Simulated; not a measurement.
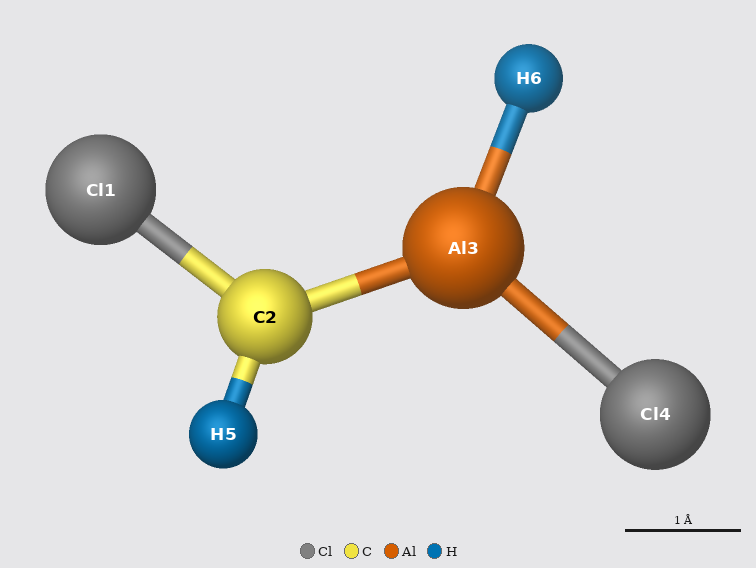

Atoms carry their numbers in the input. Charge −1, singlet. Computed geometry: PBE-D4/def2-SVPD optimisation. No frequency run is at hand to confirm it as a minimum.

Estimate the angles Cl1–C2–Al3, Cl1–C2–H5, Al3–C2–H5, C2–Al3–Cl4, C2–Al3–H6, Cl4–Al3–H6.

```json
{"angle": "Cl1–C2–Al3", "degrees": "122.8"}
{"angle": "Cl1–C2–H5", "degrees": "108.4"}
{"angle": "Al3–C2–H5", "degrees": "128.8"}
{"angle": "C2–Al3–Cl4", "degrees": "119.5"}
{"angle": "C2–Al3–H6", "degrees": "130.4"}
{"angle": "Cl4–Al3–H6", "degrees": "110.1"}
```

Run time: the run behind this (6 atoms in its input) took 37 s (wall time) on 2 threads of Arm Neoverse V1. The host was shared, so the time is rough. The program was a development build.
